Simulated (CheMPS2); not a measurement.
# CH2ClF (chlorofluoromethane) at DMRG/ANO-RCC-MB

Aim: the vertical ionisation energy of CH2ClF (chlorofluoromethane) at DMRG/ANO-RCC-MB, from 2 runs. 

The calculation is run with CheMPS2 1.8.12.

4 further runs of the same task are left out: 2 that didn't finish, 2 set aside as unsound or not needed.

**1. The system as given**

CH2ClF: 5 atoms, total charge 0, spin state singlet. SMILES: `FCCl`. The shape is that of a GFN2-xTB optimisation.

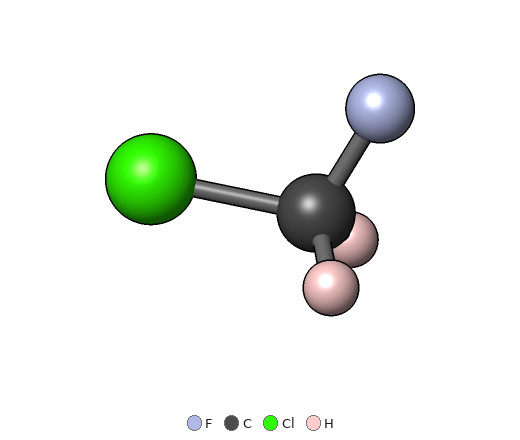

The structure, seen from a chosen angle (fluorine light blue, carbon dark grey, chlorine green, hydrogen pink).

**2. The energy at DMRG/ANO-RCC-MB**

Input file integrals.py:

```python
from pyscf import ao2mo, cc, dft, gto, mcscf, mp, scf
from pyscf.tools import fcidump

geom = """
F     -0.961430     0.555620     0.759570
C      0.089310     0.086110     0.053530
Cl    -0.435760    -1.243020    -1.003820
H      0.832390    -0.297250     0.758420
H      0.475490     0.898550    -0.567690
"""
mol = gto.M(
    atom=geom,
    basis="ano-rcc-mb",
    charge=0,
    spin=0,
    verbose=3,
)
print("nao = %d" % (mol.nao))
mf = scf.RHF(mol)
mf.conv_tol = 1e-10
mf.max_cycle = 200
mf.kernel()
if not mf.converged:
    mf = mf.newton().run(mf.mo_coeff, mf.mo_occ)
print(f"E(SCF) = {mf.e_tot:.10f}")
ref = mf
pt = mp.MP2(ref, frozen=7).run()
mycc = cc.CCSD(ref, frozen=7)
mycc.max_cycle = 150
mycc.kernel()
print(f"MP2 total energy = {pt.e_tot:.10f}")
if mycc.converged:
    print("CCSD total energy = %.10f" % (mycc.e_tot))
    print("CCSD(T) total energy = %.10f" % (mycc.e_tot + mycc.ccsd_t()))
    print("T1 diagnostic = %.4f" % (mycc.get_t1_diagnostic()))
ks = dft.RKS(mol, xc="pbe0").set(conv_tol=1e-9, verbose=3).run()
if ks.converged:
    print(f"E(PBE0) = {ks.e_tot:.8f}")
ks = dft.RKS(mol, xc="hse06").set(conv_tol=1e-9, verbose=3).run()
if ks.converged:
    print(f"E(HSE06) = {ks.e_tot:.8f}")
ks = dft.RKS(mol, xc="wb97x").set(conv_tol=1e-9, verbose=3).run()
if ks.converged:
    print(f"E(wB97X) = {ks.e_tot:.8f}")
occ_no, mo = mcscf.addons.make_natural_orbitals(cc.CCSD(mf, frozen=7).run())
mf.mo_coeff = mo
cas = mcscf.CASCI(mf, 14, 20)
h1, ecore = cas.get_h1eff()
fcidump.from_integrals("FCIDUMP", h1, cas.get_h2eff(), 14, 20, nuc=ecore, ms=0)
ci = mcscf.CASCI(mf, 14, (10, 10))
ci.fix_spin_(ss=0)
ci.fcisolver.conv_tol = 1e-10
ci.fcisolver.max_cycle = 200
ci.kernel()
print("FCI energy = %.10f" % (ci.e_tot))
```

Input file dmrg.input:

```
FCIDUMP = FCIDUMP
GROUP = 0
MULTIPLICITY = 1
NELECTRONS = 20
IRREP = 0
EXCITATION = 0
SWEEP_STATES = 12, 25, 50, 100, 100
SWEEP_ENERGY_CONV = 1e-05, 1e-05, 1e-05, 1e-05, 1e-07
SWEEP_MAX_SWEEPS = 4, 4, 2, 4, 6
SWEEP_NOISE_PREFAC = 0.5, 0.05, 0.05, 0.005, 0.0
SWEEP_DVDSON_RTOL = 3e-04, 3e-04, 3e-04, 3e-04, 3e-05
NOCC = 0
NACT = 14
NVIR = 0
MOLCAS_FIEDLER = TRUE
PRINT_CORR = TRUE
TMP_FOLDER = .
```

Run with:

```
$ python integrals.py && chemps2 --file=dmrg.input
```

Output:

```text
$ python integrals.py
nao = 21
converged SCF energy = -597.429934772599
E(SCF) = -597.4299347726
E(RMP2) = -597.501262870876  E_corr = -0.0713280982762878
E(SCS-RMP2) = -597.508526714951  E_corr = -0.0785919423513322
E(CCSD) = -597.5237848635891  E_corr = -0.09385009098959012
MP2 total energy = -597.5012628709
CCSD total energy = -597.5237848636
CCSD(T) correction = -0.00133445329298001
CCSD(T) total energy = -597.5251193169
T1 diagnostic = 0.0066
converged SCF energy = -598.553519611721
E(PBE0) = -598.55351961
converged SCF energy = -598.584869282215
E(HSE06) = -598.58486928
converged SCF energy = -598.813204518219
E(wB97X) = -598.81320452
E(CCSD) = -597.5237848635891  E_corr = -0.09385009098959012
CASCI E = -597.525530221576  E(CI) = -85.7461995559372  S^2 = 0.0000000
FCI energy = -597.5255302216

$ chemps2 --file=dmrg.input

Running chemps2 version 1.8.12 () with the following options:

   FCIDUMP            = FCIDUMP
   GROUP              = c1
   MULTIPLICITY       = 1
   NELECTRONS         = 20
   IRREP              = A
   EXCITATION         = 0
   SWEEP_STATES       = [ 12 ; 25 ; 50 ; 100 ; 100 ]
   SWEEP_ENERGY_CONV  = [ 1e-05 ; 1e-05 ; 1e-05 ; 1e-05 ; 1e-07 ]
   SWEEP_MAX_SWEEPS   = [ 4 ; 4 ; 2 ; 4 ; 6 ]
   SWEEP_NOISE_PREFAC = [ 0.5 ; 0.05 ; 0.05 ; 0.005 ; 0 ]
   SWEEP_DVDSON_RTOL  = [ 0.0003 ; 0.0003 ; 0.0003 ; 0.0003 ; 3e-05 ]
   NOCC               = [ 0 ]
   NACT               = [ 14 ]
   NVIR               = [ 0 ]
   MOLCAS_2RDM        =
   MOLCAS_3RDM        =
   MOLCAS_F4RDM       =
   MOLCAS_FOCK        =
   MOLCAS_FIEDLER     = TRUE
   MOLCAS_MPS         = FALSE
   MOLCAS_STATE_AVG   = FALSE
   PRINT_CORR         = TRUE
   TMP_FOLDER         = .

[... 35 lines left out ...]
***     Minimum energy           = -597.310012500759
[... 37 lines left out ...]
***     Minimum energy           = -597.517308303718
[... 14 lines left out ...]
***     Minimum energy           = -597.519213897889
[... 14 lines left out ...]
***     Minimum energy           = -597.520127642405
[... 15 lines left out ...]
***     Maximum discarded weight during the last sweep     = 0.000748866189533067
[... 13 lines left out ...]
***     Maximum discarded weight = 6.09648025031773e-05
[... 14 lines left out ...]
***     Maximum discarded weight = 6.13094217324104e-05
[... 14 lines left out ...]
***     Maximum discarded weight = 6.12517282764448e-05
[... 20 lines left out ...]
***     Minimum energy           = -597.525283436127
[... 14 lines left out ...]
***     Minimum energy           = -597.525353535723
[... 15 lines left out ...]
***     Maximum discarded weight = 1.16735265765316e-06
[... 14 lines left out ...]
***     Maximum discarded weight = 3.04751818099897e-06
[... 20 lines left out ...]
***     Minimum energy           = -597.525512827788
[... 14 lines left out ...]
***     Minimum energy           = -597.525512970399
[... 14 lines left out ...]
***     Minimum energy           = -597.525513121144
[... 15 lines left out ...]
***     Maximum discarded weight during the last sweep     = 3.07286833703518e-06
[... 69 lines left out ...]
   Columns 9 to 14

    0.000024    0.000046   -0.000223   -0.000702   -0.000046   -0.000051
    0.000017    0.000007   -0.001371   -0.000100   -0.000037   -0.000028
    0.000015    0.000397   -0.001178   -0.000092   -0.000466   -0.000055
[... 10 lines of this table left out ...]
   -0.008282   -0.003997    0.001777    0.001765    0.007086    0.032550

--------------------------------------------------------
Singlet diradical correlation function = < d_i,up d_j,down > + < d_i,down d_j,up > - < d_i,up > * < d_j,down > - < d_i,down > * < d_j,up >
Hamiltonian index order is used!

   Columns 1 to 8

   -0.000000    0.000001    0.000000    0.000005    0.000065    0.000015    0.000022    0.000024
    0.000001   -0.000000    0.000001    0.000001    0.000006    0.000019    0.000041    0.000014
    0.000000    0.000001   -0.000000    0.000016    0.000013    0.000006    0.000005    0.000025
[... 10 lines of this table left out ...]
    0.000028    0.000009    0.000017    0.000041    0.000212    0.000405    0.004065    0.003007

   Columns 9 to 14

    0.000028    0.000023    0.000070    0.000085    0.000022    0.000028
    0.000014    0.000029    0.000032    0.000022    0.000017    0.000009
    0.000010    0.000190    0.000204    0.000022    0.000447    0.000017
[... 10 lines of this table left out ...]
    0.001927    0.001117    0.001284    0.001462    0.006861   -0.000055

--------------------------------------------------------
Two-orbital mutual information = 0.5 * ( s1(i) + s1(j) - s2(i,j) ) * ( 1 - delta(i,j) )
Hamiltonian index order is used!

   Columns 1 to 8

    0           0.000009    0.000003    0.000113    0.000273    0.000154    0.000105    0.000041
    0.000009    0           0.000173    0.000001    0.000150    0.000120    0.000171    0.000034
    0.000003    0.000173    0           0.000055    0.000125    0.000041    0.000041    0.000183
[... 10 lines of this table left out ...]
    0.000052    0.000017    0.000023    0.000051    0.000309    0.000624    0.022674    0.024712

   Columns 9 to 14

    0.000356    0.000079    0.000255    0.001090    0.000044    0.000052
    0.000025    0.000781    0.002114    0.000080    0.000035    0.000017
    0.000010    0.001295    0.002007    0.000050    0.001233    0.000023
[... 10 lines of this table left out ...]
    0.009101    0.004857    0.002879    0.002783    0.019946    0

--------------------------------------------------------
```

Wall time 83 s (1 thread of Arm Neoverse V1, shared host); peak memory 0.35 GiB.

**3. The doublet cation: a single-point energy at DMRG/ANO-RCC-MB**

Input file prepare.py:

```python
import numpy as np
from pyscf import ao2mo, cc, dft, gto, lo, mcscf, mp, scf
from pyscf.tools import fcidump

mol = gto.M(atom="""
F     -0.961430     0.555620     0.759570
C      0.089310     0.086110     0.053530
Cl    -0.435760    -1.243020    -1.003820
H      0.832390    -0.297250     0.758420
H      0.475490     0.898550    -0.567690
""", basis="ano-rcc-mb", charge=1, spin=1, verbose=3, max_memory=2000)
print("nao                      = %d" % (mol.nao))
mf = scf.ROHF(mol)
mf.conv_tol = 1e-10
mf.max_cycle = 200
mf.kernel()
if not mf.converged:
    mf = mf.newton().run(mf.mo_coeff, mf.mo_occ)
print("E(SCF)                   = %.10f" % (mf.e_tot))
# MP2, CCSD and CCSD(T) with the same frozen core
ref = scf.UHF(mol).run(mf.make_rdm1(), conv_tol=1e-10)
pt = mp.MP2(ref, frozen=7).run()
mycc = cc.CCSD(ref, frozen=7)
mycc.max_cycle = 150
mycc.kernel()
print("E(MP2)                   = %.10f" % (pt.e_tot))
if mycc.converged:
    print("E(CCSD)                  = %.10f" % (mycc.e_tot))
    print("E(CCSD(T))               = %.10f" % (mycc.e_tot + mycc.ccsd_t()))
# a few density functionals on the same geometry and basis
ks = dft.UKS(mol, xc="pbe0").set(conv_tol=1e-9, verbose=3).run(mf.make_rdm1())
if ks.converged:
    print(f"E(PBE0)                  = {ks.e_tot:.8f}")
ks = dft.UKS(mol, xc="hse06").set(conv_tol=1e-9, verbose=3).run(mf.make_rdm1())
if ks.converged:
    print(f"E(HSE06)                 = {ks.e_tot:.8f}")
ks = dft.UKS(mol, xc="wb97x").set(conv_tol=1e-9, verbose=3).run(mf.make_rdm1())
if ks.converged:
    print(f"E(wB97X)                 = {ks.e_tot:.8f}")
# localise doubly occupied and virtual orbitals apart
mo = mf.mo_coeff.copy()
for a, b in ((7, 16), (17, 21)):
    if b - a > 1:
        mo[:, a:b] = lo.Boys(mol, mo[:, a:b]).kernel()
mf.mo_coeff = mo
# FCIDUMP for the DMRG program
cas = mcscf.CASCI(mf, 14, 19)
h1, ecore = cas.get_h1eff()
fcidump.from_integrals("FCIDUMP", h1, cas.get_h2eff(), 14, 19, nuc=ecore, ms=1)
# FCI check
ci = mcscf.CASCI(mf, 14, (10, 9))
ci.fix_spin_(ss=0.75)
ci.fcisolver.conv_tol = 1e-10
ci.fcisolver.max_cycle = 200
ci.kernel()
print("exact diagonalisation    = %.10f" % (ci.e_tot))
```

Input file chemps2.input:

```
FCIDUMP = FCIDUMP
GROUP = 0
MULTIPLICITY = 2
NELECTRONS = 19
IRREP = 0
EXCITATION = 0
SWEEP_STATES = 50, 75, 100, 100
SWEEP_ENERGY_CONV = 1e-04, 1e-04, 1e-04, 1e-06
SWEEP_MAX_SWEEPS = 3, 3, 2, 6
SWEEP_NOISE_PREFAC = 0.05, 0.05, 0.005, 0.0
SWEEP_DVDSON_RTOL = 3e-04, 3e-04, 3e-04, 3e-05
NOCC = 0
NACT = 14
NVIR = 0
MOLCAS_FIEDLER = TRUE
PRINT_CORR = TRUE
TMP_FOLDER = .
```

Run with:

```
$ python prepare.py && chemps2 --file=chemps2.input
```

Output:

```text
$ python prepare.py
nao                      = 21
converged SCF energy = -596.975113723612
E(SCF)                   = -596.9751137236
converged SCF energy = -596.975668117975  <S^2> = 0.752978  2S+1 = 2.0029758
E(UMP2) = -597.048675560324  E_corr = -0.0730074423492012
E(SCS-UMP2) = -597.054540256248  E_corr = -0.0788721382736316
E(UCCSD) = -597.0728326284717  E_corr = -0.09716451049691824
E(MP2)                   = -597.0486755603
E(CCSD)                  = -597.0728326285
UCCSD(T) correction = -0.00227531594002854
E(CCSD(T))               = -597.0751079444
converged SCF energy = -598.071251976011  <S^2> = 0.75073351  2S+1 = 2.0007334
E(PBE0)                  = -598.07125198
converged SCF energy = -598.103026484647  <S^2> = 0.75072459  2S+1 = 2.0007245
E(HSE06)                 = -598.10302648
converged SCF energy = -598.323157609274  <S^2> = 0.75077279  2S+1 = 2.0007726
E(wB97X)                 = -598.32315761
CASCI E = -597.075926497061  E(CI) = -85.2948674001591  S^2 = 0.7500000
exact diagonalisation    = -597.0759264971

$ chemps2 --file=chemps2.input

Running chemps2 version 1.8.12 () with the following options:

   FCIDUMP            = FCIDUMP
   GROUP              = c1
   MULTIPLICITY       = 2
   NELECTRONS         = 19
   IRREP              = A
   EXCITATION         = 0
   SWEEP_STATES       = [ 50 ; 75 ; 100 ; 100 ]
   SWEEP_ENERGY_CONV  = [ 0.0001 ; 0.0001 ; 0.0001 ; 1e-06 ]
   SWEEP_MAX_SWEEPS   = [ 3 ; 3 ; 2 ; 6 ]
   SWEEP_NOISE_PREFAC = [ 0.05 ; 0.05 ; 0.005 ; 0 ]
   SWEEP_DVDSON_RTOL  = [ 0.0003 ; 0.0003 ; 0.0003 ; 3e-05 ]
   NOCC               = [ 0 ]
   NACT               = [ 14 ]
   NVIR               = [ 0 ]
   MOLCAS_2RDM        =
   MOLCAS_3RDM        =
   MOLCAS_F4RDM       =
   MOLCAS_FOCK        =
   MOLCAS_FIEDLER     = TRUE
   MOLCAS_MPS         = FALSE
   MOLCAS_STATE_AVG   = FALSE
   PRINT_CORR         = TRUE
   TMP_FOLDER         = .

[... 36 lines left out ...]
***     Maximum discarded weight = 0
[... 29 lines left out ...]
***     Maximum discarded weight = 1.55105380269848e-05
[... 7 lines left out ...]
***     Maximum discarded weight = 0.000120706504243175
[... 6 lines left out ...]
***     Maximum discarded weight = 0.000137817589718452
[... 7 lines left out ...]
***     Maximum discarded weight = 0.000146154254310688
[... 6 lines left out ...]
***     Maximum discarded weight = 0.000133085113984821
[... 13 lines left out ...]
***     Minimum energy           = -597.075171427772
[... 6 lines left out ...]
***     Minimum energy           = -597.075360033198
[... 7 lines left out ...]
***     Minimum energy           = -597.075424370427
[... 6 lines left out ...]
***     Minimum energy           = -597.075428817722
[... 8 lines left out ...]
***     Maximum discarded weight during the last sweep     = 6.46601996244799e-05
[... 6 lines left out ...]
***     Maximum discarded weight = 2.92818569737936e-05
[... 6 lines left out ...]
***     Maximum discarded weight = 4.16233286944749e-05
[... 7 lines left out ...]
***     Maximum discarded weight = 4.60139144053842e-05
[... 6 lines left out ...]
***     Maximum discarded weight = 4.66992350505274e-05
[... 13 lines left out ...]
***     Minimum energy           = -597.075727409619
[... 6 lines left out ...]
***     Minimum energy           = -597.075727728006
[... 8 lines left out ...]
***     Maximum discarded weight during the last sweep     = 4.68408717370812e-05
[... 69 lines left out ...]
   Columns 9 to 14

    0.000214   -0.001314   -0.007419   -0.047140   -0.001742   -0.001760
    0.002182   -0.006752   -0.038132   -0.001502   -0.001659   -0.001644
    0.001584   -0.009987   -0.008657   -0.003431   -0.002016   -0.031573
[... 10 lines of this table left out ...]
   -0.000719   -0.000288    0.002094    0.001790    0.001180    0.034784

--------------------------------------------------------
Singlet diradical correlation function = < d_i,up d_j,down > + < d_i,down d_j,up > - < d_i,up > * < d_j,down > - < d_i,down > * < d_j,up >
Hamiltonian index order is used!

   Columns 1 to 8

   -0.000070    0.000500    0.001039    0.001028    0.002554    0.001398    0.001397    0.000116
    0.000500   -0.000120    0.002526    0.002539    0.000093    0.000514    0.000517    0.000237
    0.001039    0.002526   -0.000132    0.001634    0.000232    0.000183    0.000170    0.000134
[... 10 lines of this table left out ...]
    0.000652    0.000528    0.003027    0.000678    0.000176    0.000761    0.000251    0.000053

   Columns 9 to 14

    0.000203   -0.000822    0.002561    0.008427    0.000646    0.000652
    0.002362   -0.003595    0.010216    0.000588    0.000530    0.000528
    0.000957   -0.004923    0.003133    0.001049    0.000680    0.003027
[... 10 lines of this table left out ...]
    0.000273   -0.000428    0.001666    0.001392    0.001028   -0.000019

--------------------------------------------------------
Two-orbital mutual information = 0.5 * ( s1(i) + s1(j) - s2(i,j) ) * ( 1 - delta(i,j) )
Hamiltonian index order is used!

   Columns 1 to 8

    0           0.000540    0.001588    0.001575    0.008208    0.003635    0.003637    0.000810
    0.000540    0           0.004997    0.005164    0.000649    0.000671    0.000652    0.000666
    0.001588    0.004997    0           0.005033    0.000276    0.002146    0.001987    0.000212
[... 10 lines of this table left out ...]
    0.001815    0.001500    0.046635    0.001925    0.000249    0.001482    0.000364    0.000069

   Columns 9 to 14

    0.000182    0.000910    0.007761    0.072000    0.001794    0.001815
    0.008373    0.007691    0.061110    0.000898    0.001519    0.001500
    0.001713    0.026093    0.008925    0.002510    0.001943    0.046635
[... 10 lines of this table left out ...]
    0.000662    0.001329    0.002934    0.002650    0.002208    0

--------------------------------------------------------
```

It took 3.2 min on 1 thread of Arm Neoverse V1, shared host; peak memory 0.57 GiB.

**4. Summary of results**

At DMRG/ANO-RCC-MB, 7 core orbitals frozen:

| quantity | value |
| --- | --- |
| run 1, DMRG/ANO-RCC-MB: total energy | -597.52551 Eh |
| run 1, DMRG/ANO-RCC-MB: T1 diagnostic of the CCSD step | 0.007 |
| doublet cation: total energy | -597.07573 Eh |
| vertical ionisation energy (to the doublet cation) | 12.239 eV |

The vertical ionisation energy comes to 12.24 eV (1181 kJ/mol). In a minimal basis such a difference can be off by several eV, whatever the method. The basis (run 1, DMRG/ANO-RCC-MB) was made for a relativistic Hamiltonian, but the run is non-relativistic. The basis (doublet cation) was made for a relativistic Hamiltonian, but the run is non-relativistic.
